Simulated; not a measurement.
**GeH₃S: molecular dynamics (part 1 of 4)**

The run: molecular dynamics of GeH₃S, multiplicity 2. Method and program: UHF/def2-mTZVP.

It belongs to a series of runs on one base structure; here: dynamics from the highest image of the converged band. Figures and captions count atoms from 1; the log counts them from 0 in places.

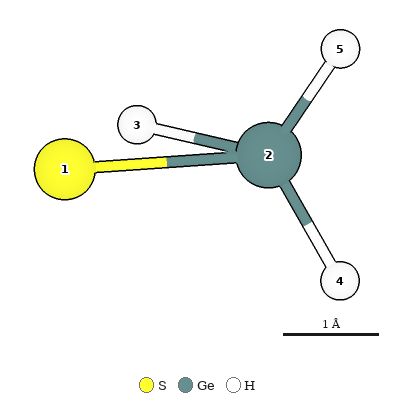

**Figure 1.** The starting structure (ball-and-stick view, seen at a tilt; atoms are numbered from 1 in the order of the input). Sticks mark near contacts. Bond lengths as drawn: Ge–H 1.53 to 1.72 Å and Ge–S 2.20 Å.

Input:
```yaml
crystal:
  periodic: [false, false, false]
  atoms:
    - { symbol: S, position_ang: [1.39766, -1.143711, 0.199818] }
    - { symbol: Ge, position_ang: [-0.262428, 0.259601, -0.126975] }
    - { symbol: H, position_ang: [0.059134, -0.827071, 1.16357] }
    - { symbol: H, position_ang: [-1.233155, -0.104219, -1.246514] }
    - { symbol: H, position_ang: [0.088688, 1.7416, -0.031299] }
magnetization:
  spin_polarized: true
  initial_magnetization: 1
basis:
  gaussian: { orbitals: def2-mTZVP }
hamiltonian:
  xc: hf
md:
  timestep: 0.5
  n_steps: 200
  ensemble: nve
  temperature: 100.0
  initial_velocities: maxwell_boltzmann
  seed: 4700
```

Command:
```bash
dft run input.yaml --threads 1 --pin off --max-ram 2048MiB --backend cpu --events-out ev --progress --plain --runs-dir out
```

What the program printed:
```
Engine: dft, x86_64-unknown-linux-gnu
Functional definition: HF
  exchange = exact_x
  correlation = 0
672 factors; integrals over basis functions are off by at most 6.1e-4 eV
mean field evaluation 1: about -67334.8089 eV, gradient 1.3e1 eV
mean field evaluation 2: about -67334.8101 eV, gradient 1.3e1 eV
mean field evaluation 4: about -67336.1855 eV, gradient 2.2e0 eV
mean field evaluation 8: about -67336.3003 eV, gradient 1.0e-1 eV
mean field -67336.30070233 eV, -2474.5634086268 hartree, gradient 1.6e-5 eV, S^2 0.816702; 0 other end points of the search recorded, 0 dependent functions left out
the calculation of the forces begins
reference -67336.30070233 eV, -2474.5634086268 hartree; 26, 25 occupied and 41, 42 virtual orbitals, 672 factors
md step     0: t =     0.00 fs  T =   100.0 K  F+E_penalty+E_count = -67336.30070233 eV  E_kin = 0.038778 eV  conserved = -67336.26192433 eV  (41 SCF iters)
these checks for a lower state are left out or cut short: starts, cluster_reference, orbital_swaps, neighbouring_geometries, increment
672 factors; integrals over basis functions are off by at most 6.0e-4 eV
mean field evaluation 16: about -67336.3003 eV, gradient 1.6e-2 eV
mean field -67336.30029653 eV, -2474.5633937138 hartree, gradient 4.8e-5 eV, S^2 0.816508; 0 other end points of the search recorded, 0 dependent functions left out
the calculation of the forces begins
reference -67336.30029653 eV, -2474.5633937138 hartree; 26, 25 occupied and 41, 42 virtual orbitals, 672 factors
md step     1: t =     0.50 fs  T =    99.0 K  F+E_penalty+E_count = -67336.30029653 eV  E_kin = 0.038376 eV  conserved = -67336.26192099 eV  (33 SCF iters)
[... from here on the SCF iterations and repeated set-up lines of each step are left out, up to the last step ...]
md step     2: t =     1.00 fs  T =    96.4 K  F+E_penalty+E_count = -67336.29928409 eV  E_kin = 0.037372 eV  conserved = -67336.26191238 eV  (34 SCF iters)
md step     3: t =     1.50 fs  T =    92.6 K  F+E_penalty+E_count = -67336.29780181 eV  E_kin = 0.035902 eV  conserved = -67336.26190009 eV  (33 SCF iters)
md step     4: t =     2.00 fs  T =    88.1 K  F+E_penalty+E_count = -67336.29604536 eV  E_kin = 0.034159 eV  conserved = -67336.26188614 eV  (34 SCF iters)
md step     5: t =     2.50 fs  T =    83.5 K  F+E_penalty+E_count = -67336.29423729 eV  E_kin = 0.032365 eV  conserved = -67336.26187262 eV  (35 SCF iters)
md step     6: t =     3.00 fs  T =    79.3 K  F+E_penalty+E_count = -67336.29259346 eV  E_kin = 0.030732 eV  conserved = -67336.26186138 eV  (31 SCF iters)
md step     7: t =     3.50 fs  T =    75.9 K  F+E_penalty+E_count = -67336.29129356 eV  E_kin = 0.029440 eV  conserved = -67336.26185373 eV  (31 SCF iters)
md step     8: t =     4.00 fs  T =    73.8 K  F+E_penalty+E_count = -67336.29046004 eV  E_kin = 0.028610 eV  conserved = -67336.26185037 eV  (31 SCF iters)
md step     9: t =     4.50 fs  T =    73.0 K  F+E_penalty+E_count = -67336.29014829 eV  E_kin = 0.028297 eV  conserved = -67336.26185089 eV  (30 SCF iters)
md step    10: t =     5.00 fs  T =    73.5 K  F+E_penalty+E_count = -67336.29035106 eV  E_kin = 0.028497 eV  conserved = -67336.26185422 eV  (31 SCF iters)
md step    11: t =     5.50 fs  T =    75.2 K  F+E_penalty+E_count = -67336.29101637 eV  E_kin = 0.029158 eV  conserved = -67336.26185841 eV  (34 SCF iters)
md step    12: t =     6.00 fs  T =    77.9 K  F+E_penalty+E_count = -67336.29207952 eV  E_kin = 0.030219 eV  conserved = -67336.26186073 eV  (33 SCF iters)
md step    13: t =     6.50 fs  T =    81.6 K  F+E_penalty+E_count = -67336.29350706 eV  E_kin = 0.031649 eV  conserved = -67336.26185787 eV  (34 SCF iters)
md step    14: t =     7.00 fs  T =    86.4 K  F+E_penalty+E_count = -67336.29535015 eV  E_kin = 0.033504 eV  conserved = -67336.26184616 eV  (34 SCF iters)
md step    15: t =     7.50 fs  T =    92.8 K  F+E_penalty+E_count = -67336.29780356 eV  E_kin = 0.035982 eV  conserved = -67336.26182184 eV  (33 SCF iters)
md step    16: t =     8.00 fs  T =   101.8 K  F+E_penalty+E_count = -67336.30126589 eV  E_kin = 0.039484 eV  conserved = -67336.26178142 eV  (32 SCF iters)
md step    17: t =     8.50 fs  T =   115.2 K  F+E_penalty+E_count = -67336.30639614 eV  E_kin = 0.044674 eV  conserved = -67336.26172203 eV  (33 SCF iters)
md step    18: t =     9.00 fs  T =   135.4 K  F+E_penalty+E_count = -67336.31416172 eV  E_kin = 0.052520 eV  conserved = -67336.26164189 eV  (33 SCF iters)
md step    19: t =     9.50 fs  T =   165.9 K  F+E_penalty+E_count = -67336.32587153 eV  E_kin = 0.064331 eV  conserved = -67336.26154086 eV  (34 SCF iters)
md step    20: t =    10.00 fs  T =   210.9 K  F+E_penalty+E_count = -67336.34318549 eV  E_kin = 0.081764 eV  conserved = -67336.26142165 eV  (33 SCF iters)
md step    21: t =    10.50 fs  T =   275.4 K  F+E_penalty+E_count = -67336.36808515 eV  E_kin = 0.106794 eV  conserved = -67336.26129148 eV  (34 SCF iters)
md step    22: t =    11.00 fs  T =   365.2 K  F+E_penalty+E_count = -67336.40278040 eV  E_kin = 0.141616 eV  conserved = -67336.26116430 eV  (34 SCF iters)
md step    23: t =    11.50 fs  T =   486.0 K  F+E_penalty+E_count = -67336.44952037 eV  E_kin = 0.188458 eV  conserved = -67336.26106219 eV  (34 SCF iters)
md step    24: t =    12.00 fs  T =   642.8 K  F+E_penalty+E_count = -67336.51028541 eV  E_kin = 0.249272 eV  conserved = -67336.26101366 eV  (82 SCF iters)
md step    25: t =    12.50 fs  T =   839.0 K  F+E_penalty+E_count = -67336.58637908 eV  E_kin = 0.325333 eV  conserved = -67336.26104646 eV  (35 SCF iters)
md step    26: t =    13.00 fs  T =  1074.9 K  F+E_penalty+E_count = -67336.67801238 eV  E_kin = 0.416837 eV  conserved = -67336.26117586 eV  (35 SCF iters)
md step    27: t =    13.50 fs  T =  1347.8 K  F+E_penalty+E_count = -67336.78403400 eV  E_kin = 0.522638 eV  conserved = -67336.26139607 eV  (35 SCF iters)
md step    28: t =    14.00 fs  T =  1651.1 K  F+E_penalty+E_count = -67336.90193518 eV  E_kin = 0.640254 eV  conserved = -67336.26168107 eV  (35 SCF iters)
md step    29: t =    14.50 fs  T =  1975.7 K  F+E_penalty+E_count = -67337.02814160 eV  E_kin = 0.766146 eV  conserved = -67336.26199515 eV  (36 SCF iters)
md step    30: t =    15.00 fs  T =  2311.0 K  F+E_penalty+E_count = -67337.15847207 eV  E_kin = 0.896166 eV  conserved = -67336.26230632 eV  (36 SCF iters)
md step    31: t =    15.50 fs  T =  2645.8 K  F+E_penalty+E_count = -67337.28859044 eV  E_kin = 1.025995 eV  conserved = -67336.26259518 eV  (37 SCF iters)
md step    32: t =    16.00 fs  T =  2969.4 K  F+E_penalty+E_count = -67337.41432139 eV  E_kin = 1.151465 eV  conserved = -67336.26285628 eV  (37 SCF iters)
md step    33: t =    16.50 fs  T =  3271.7 K  F+E_penalty+E_count = -67337.53179561 eV  E_kin = 1.268702 eV  conserved = -67336.26309319 eV  (37 SCF iters)
md step    34: t =    17.00 fs  T =  3543.7 K  F+E_penalty+E_count = -67337.63747923 eV  E_kin = 1.374170 eV  conserved = -67336.26330972 eV  (60 SCF iters)
md step    35: t =    17.50 fs  T =  3777.1 K  F+E_penalty+E_count = -67337.72819099 eV  E_kin = 1.464688 eV  conserved = -67336.26350290 eV  (62 SCF iters)
md step    36: t =    18.00 fs  T =  3965.0 K  F+E_penalty+E_count = -67337.80119529 eV  E_kin = 1.537535 eV  conserved = -67336.26366071 eV  (40 SCF iters)
md step    37: t =    18.50 fs  T =  4101.9 K  F+E_penalty+E_count = -67337.85439646 eV  E_kin = 1.590631 eV  conserved = -67336.26376539 eV  (40 SCF iters)
md step    38: t =    19.00 fs  T =  4184.8 K  F+E_penalty+E_count = -67337.88658425 eV  E_kin = 1.622783 eV  conserved = -67336.26380088 eV  (41 SCF iters)
md step    39: t =    19.50 fs  T =  4213.4 K  F+E_penalty+E_count = -67337.89763625 eV  E_kin = 1.633877 eV  conserved = -67336.26375926 eV  (46 SCF iters)
md step    40: t =    20.00 fs  T =  4190.4 K  F+E_penalty+E_count = -67337.88859410 eV  E_kin = 1.624950 eV  conserved = -67336.26364408 eV  (45 SCF iters)
md step    41: t =    20.50 fs  T =  4121.2 K  F+E_penalty+E_count = -67337.86157867 eV  E_kin = 1.598110 eV  conserved = -67336.26346890 eV  (45 SCF iters)
md step    42: t =    21.00 fs  T =  4013.4 K  F+E_penalty+E_count = -67337.81956827 eV  E_kin = 1.556315 eV  conserved = -67336.26325286 eV  (46 SCF iters)
md step    43: t =    21.50 fs  T =  3876.1 K  F+E_penalty+E_count = -67337.76610077 eV  E_kin = 1.503084 eV  conserved = -67336.26301654 eV  (48 SCF iters)
md step    44: t =    22.00 fs  T =  3719.1 K  F+E_penalty+E_count = -67337.70496600 eV  E_kin = 1.442188 eV  conserved = -67336.26277750 eV  (49 SCF iters)
md step    45: t =    22.50 fs  T =  3552.0 K  F+E_penalty+E_count = -67337.63994392 eV  E_kin = 1.377396 eV  conserved = -67336.26254818 eV  (82 SCF iters)
md step    46: t =    23.00 fs  T =  3384.1 K  F+E_penalty+E_count = -67337.57462692 eV  E_kin = 1.312297 eV  conserved = -67336.26232985 eV  (91 SCF iters)
md step    47: t =    23.50 fs  T =  3224.4 K  F+E_penalty+E_count = -67337.51242110 eV  E_kin = 1.250350 eV  conserved = -67336.26207151 eV  (60 SCF iters)
md step    48: t =    24.00 fs  T =  3087.4 K  F+E_penalty+E_count = -67337.45798743 eV  E_kin = 1.197238 eV  conserved = -67336.26074991 eV  (216 SCF iters)
md step    49: t =    24.50 fs  T =  2983.1 K  F+E_penalty+E_count = -67337.41844566 eV  E_kin = 1.156804 eV  conserved = -67336.26164175 eV  (105 SCF iters)
md step    50: t =    25.00 fs  T =  2907.0 K  F+E_penalty+E_count = -67337.38892305 eV  E_kin = 1.127282 eV  conserved = -67336.26164082 eV  (90 SCF iters)
md step    51: t =    25.50 fs  T =  2855.6 K  F+E_penalty+E_count = -67337.36894540 eV  E_kin = 1.107335 eV  conserved = -67336.26161000 eV  (84 SCF iters)
md step    52: t =    26.00 fs  T =  2829.7 K  F+E_penalty+E_count = -67337.35891679 eV  E_kin = 1.097312 eV  conserved = -67336.26160479 eV  (81 SCF iters)
md step    53: t =    26.50 fs  T =  2829.5 K  F+E_penalty+E_count = -67337.35884332 eV  E_kin = 1.097208 eV  conserved = -67336.26163576 eV  (215 SCF iters)
md step    54: t =    27.00 fs  T =  2853.3 K  F+E_penalty+E_count = -67337.36816355 eV  E_kin = 1.106456 eV  conserved = -67336.26170747 eV  (47 SCF iters)
md step    55: t =    27.50 fs  T =  2898.2 K  F+E_penalty+E_count = -67337.38568489 eV  E_kin = 1.123862 eV  conserved = -67336.26182329 eV  (47 SCF iters)
md step    56: t =    28.00 fs  T =  2959.3 K  F+E_penalty+E_count = -67337.40954018 eV  E_kin = 1.147554 eV  conserved = -67336.26198612 eV  (47 SCF iters)
md step    57: t =    28.50 fs  T =  3030.0 K  F+E_penalty+E_count = -67337.43715553 eV  E_kin = 1.174958 eV  conserved = -67336.26219790 eV  (47 SCF iters)
md step    58: t =    29.00 fs  T =  3101.7 K  F+E_penalty+E_count = -67337.46523973 eV  E_kin = 1.202782 eV  conserved = -67336.26245726 eV  (46 SCF iters)
md step    59: t =    29.50 fs  T =  3164.3 K  F+E_penalty+E_count = -67337.48982790 eV  E_kin = 1.227071 eV  conserved = -67336.26275669 eV  (45 SCF iters)
md step    60: t =    30.00 fs  T =  3206.3 K  F+E_penalty+E_count = -67337.50643097 eV  E_kin = 1.243354 eV  conserved = -67336.26307696 eV  (46 SCF iters)
md step    61: t =    30.50 fs  T =  3215.7 K  F+E_penalty+E_count = -67337.51037025 eV  E_kin = 1.246989 eV  conserved = -67336.26338077 eV  (47 SCF iters)
md step    62: t =    31.00 fs  T =  3181.6 K  F+E_penalty+E_count = -67337.49738501 eV  E_kin = 1.233776 eV  conserved = -67336.26360890 eV  (47 SCF iters)
md step    63: t =    31.50 fs  T =  3096.8 K  F+E_penalty+E_count = -67337.46456390 eV  E_kin = 1.200881 eV  conserved = -67336.26368297 eV  (47 SCF iters)
md step    64: t =    32.00 fs  T =  2960.5 K  F+E_penalty+E_count = -67337.41153142 eV  E_kin = 1.148008 eV  conserved = -67336.26352370 eV  (46 SCF iters)
md step    65: t =    32.50 fs  T =  2781.2 K  F+E_penalty+E_count = -67337.34158885 eV  E_kin = 1.078499 eV  conserved = -67336.26308977 eV  (46 SCF iters)
md step    66: t =    33.00 fs  T =  2578.3 K  F+E_penalty+E_count = -67337.26222147 eV  E_kin = 0.999795 eV  conserved = -67336.26242694 eV  (46 SCF iters)
md step    67: t =    33.50 fs  T =  2379.1 K  F+E_penalty+E_count = -67337.18425893 eV  E_kin = 0.922562 eV  conserved = -67336.26169689 eV  (46 SCF iters)
md step    68: t =    34.00 fs  T =  2213.1 K  F+E_penalty+E_count = -67337.11932164 eV  E_kin = 0.858179 eV  conserved = -67336.26114248 eV  (46 SCF iters)
md step    69: t =    34.50 fs  T =  2102.1 K  F+E_penalty+E_count = -67337.07612509 eV  E_kin = 0.815145 eV  conserved = -67336.26098000 eV  (45 SCF iters)
md step    70: t =    35.00 fs  T =  2052.6 K  F+E_penalty+E_count = -67337.05724445 eV  E_kin = 0.795968 eV  conserved = -67336.26127645 eV  (47 SCF iters)
md step    71: t =    35.50 fs  T =  2053.2 K  F+E_penalty+E_count = -67337.05810917 eV  E_kin = 0.796202 eV  conserved = -67336.26190734 eV  (46 SCF iters)
md step    72: t =    36.00 fs  T =  2079.0 K  F+E_penalty+E_count = -67337.06883872 eV  E_kin = 0.806208 eV  conserved = -67336.26263069 eV  (46 SCF iters)
md step    73: t =    36.50 fs  T =  2100.8 K  F+E_penalty+E_count = -67337.07786664 eV  E_kin = 0.814651 eV  conserved = -67336.26321598 eV  (47 SCF iters)
md step    74: t =    37.00 fs  T =  2093.8 K  F+E_penalty+E_count = -67337.07548415 eV  E_kin = 0.811950 eV  conserved = -67336.26353449 eV  (47 SCF iters)
md step    75: t =    37.50 fs  T =  2043.3 K  F+E_penalty+E_count = -67337.05593544 eV  E_kin = 0.792364 eV  conserved = -67336.26357189 eV  (47 SCF iters)
md step    76: t =    38.00 fs  T =  1945.5 K  F+E_penalty+E_count = -67337.01780037 eV  E_kin = 0.754412 eV  conserved = -67336.26338828 eV  (47 SCF iters)
md step    77: t =    38.50 fs  T =  1805.5 K  F+E_penalty+E_count = -67336.96320225 eV  E_kin = 0.700134 eV  conserved = -67336.26306865 eV  (47 SCF iters)
md step    78: t =    39.00 fs  T =  1634.6 K  F+E_penalty+E_count = -67336.89656858 eV  E_kin = 0.633880 eV  conserved = -67336.26268844 eV  (46 SCF iters)
md step    79: t =    39.50 fs  T =  1447.1 K  F+E_penalty+E_count = -67336.82347213 eV  E_kin = 0.561172 eV  conserved = -67336.26230059 eV  (48 SCF iters)
md step    80: t =    40.00 fs  T =  1258.1 K  F+E_penalty+E_count = -67336.74978223 eV  E_kin = 0.487847 eV  conserved = -67336.26193558 eV  (77 SCF iters)
md step    81: t =    40.50 fs  T =  1081.9 K  F+E_penalty+E_count = -67336.68114541 eV  E_kin = 0.419537 eV  conserved = -67336.26160800 eV  (73 SCF iters)
md step    82: t =    41.00 fs  T =   931.9 K  F+E_penalty+E_count = -67336.62270797 eV  E_kin = 0.361383 eV  conserved = -67336.26132483 eV  (74 SCF iters)
md step    83: t =    41.50 fs  T =   819.7 K  F+E_penalty+E_count = -67336.57896444 eV  E_kin = 0.317873 eV  conserved = -67336.26109169 eV  (73 SCF iters)
md step    84: t =    42.00 fs  T =   754.8 K  F+E_penalty+E_count = -67336.55363175 eV  E_kin = 0.292714 eV  conserved = -67336.26091765 eV  (73 SCF iters)
md step    85: t =    42.50 fs  T =   744.4 K  F+E_penalty+E_count = -67336.54947965 eV  E_kin = 0.288663 eV  conserved = -67336.26081708 eV  (72 SCF iters)
md step    86: t =    43.00 fs  T =   792.4 K  F+E_penalty+E_count = -67336.56809033 eV  E_kin = 0.307282 eV  conserved = -67336.26080841 eV  (71 SCF iters)
md step    87: t =    43.50 fs  T =   899.1 K  F+E_penalty+E_count = -67336.60956685 eV  E_kin = 0.348657 eV  conserved = -67336.26091020 eV  (43 SCF iters)
md step    88: t =    44.00 fs  T =  1060.2 K  F+E_penalty+E_count = -67336.67225457 eV  E_kin = 0.411120 eV  conserved = -67336.26113414 eV  (43 SCF iters)
md step    89: t =    44.50 fs  T =  1266.4 K  F+E_penalty+E_count = -67336.75258035 eV  E_kin = 0.491104 eV  conserved = -67336.26147679 eV  (44 SCF iters)
md step    90: t =    45.00 fs  T =  1504.0 K  F+E_penalty+E_count = -67336.84513656 eV  E_kin = 0.583225 eV  conserved = -67336.26191145 eV  (44 SCF iters)
md step    91: t =    45.50 fs  T =  1755.5 K  F+E_penalty+E_count = -67336.94313220 eV  E_kin = 0.680750 eV  conserved = -67336.26238185 eV  (70 SCF iters)
md step    92: t =    46.00 fs  T =  2002.4 K  F+E_penalty+E_count = -67337.03929079 eV  E_kin = 0.776488 eV  conserved = -67336.26280301 eV  (68 SCF iters)
md step    93: t =    46.50 fs  T =  2228.3 K  F+E_penalty+E_count = -67337.12716854 eV  E_kin = 0.864095 eV  conserved = -67336.26307351 eV  (41 SCF iters)
md step    94: t =    47.00 fs  T =  2423.0 K  F+E_penalty+E_count = -67337.20268680 eV  E_kin = 0.939582 eV  conserved = -67336.26310446 eV  (42 SCF iters)
md step    95: t =    47.50 fs  T =  2585.4 K  F+E_penalty+E_count = -67337.26543059 eV  E_kin = 1.002567 eV  conserved = -67336.26286373 eV  (67 SCF iters)
md step    96: t =    48.00 fs  T =  2724.9 K  F+E_penalty+E_count = -67337.31906473 eV  E_kin = 1.056647 eV  conserved = -67336.26241736 eV  (68 SCF iters)
md step    97: t =    48.50 fs  T =  2858.2 K  F+E_penalty+E_count = -67337.37029050 eV  E_kin = 1.108355 eV  conserved = -67336.26193535 eV  (73 SCF iters)
md step    98: t =    49.00 fs  T =  3003.5 K  F+E_penalty+E_count = -67337.42631403 eV  E_kin = 1.164682 eV  conserved = -67336.26163166 eV  (45 SCF iters)
md step    99: t =    49.50 fs  T =  3172.1 K  F+E_penalty+E_count = -67337.49171963 eV  E_kin = 1.230063 eV  conserved = -67336.26165656 eV  (45 SCF iters)
md step   100: t =    50.00 fs  T =  3363.4 K  F+E_penalty+E_count = -67337.56628735 eV  E_kin = 1.304277 eV  conserved = -67336.26201082 eV  (73 SCF iters)
md step   101: t =    50.50 fs  T =  3564.9 K  F+E_penalty+E_count = -67337.64495898 eV  E_kin = 1.382409 eV  conserved = -67336.26254994 eV  (75 SCF iters)
md step   102: t =    51.00 fs  T =  3756.8 K  F+E_penalty+E_count = -67337.71989763 eV  E_kin = 1.456825 eV  conserved = -67336.26307307 eV  (73 SCF iters)
md step   103: t =    51.50 fs  T =  3919.7 K  F+E_penalty+E_count = -67337.78339607 eV  E_kin = 1.519971 eV  conserved = -67336.26342556 eV  (73 SCF iters)
md step   104: t =    52.00 fs  T =  4040.0 K  F+E_penalty+E_count = -67337.83017387 eV  E_kin = 1.566625 eV  conserved = -67336.26354873 eV  (46 SCF iters)
md step   105: t =    52.50 fs  T =  4112.7 K  F+E_penalty+E_count = -67337.85830971 eV  E_kin = 1.594841 eV  conserved = -67336.26346838 eV  (45 SCF iters)
md step   106: t =    53.00 fs  T =  4140.7 K  F+E_penalty+E_count = -67337.86892420 eV  E_kin = 1.605671 eV  conserved = -67336.26325363 eV  (46 SCF iters)
md step   107: t =    53.50 fs  T =  4131.7 K  F+E_penalty+E_count = -67337.86518677 eV  E_kin = 1.602210 eV  conserved = -67336.26297712 eV  (48 SCF iters)
md step   108: t =    54.00 fs  T =  4096.5 K  F+E_penalty+E_count = -67337.85122642 eV  E_kin = 1.588536 eV  conserved = -67336.26269024 eV  (79 SCF iters)
```

Time and hardware: the run behind this (5 atoms in its input) needed 15 min on one thread of Intel Xeon at 2.5 GHz (Skylake/Cascade Lake), with a peak memory of 0.16 GiB. The host was shared, and the program was a development build.
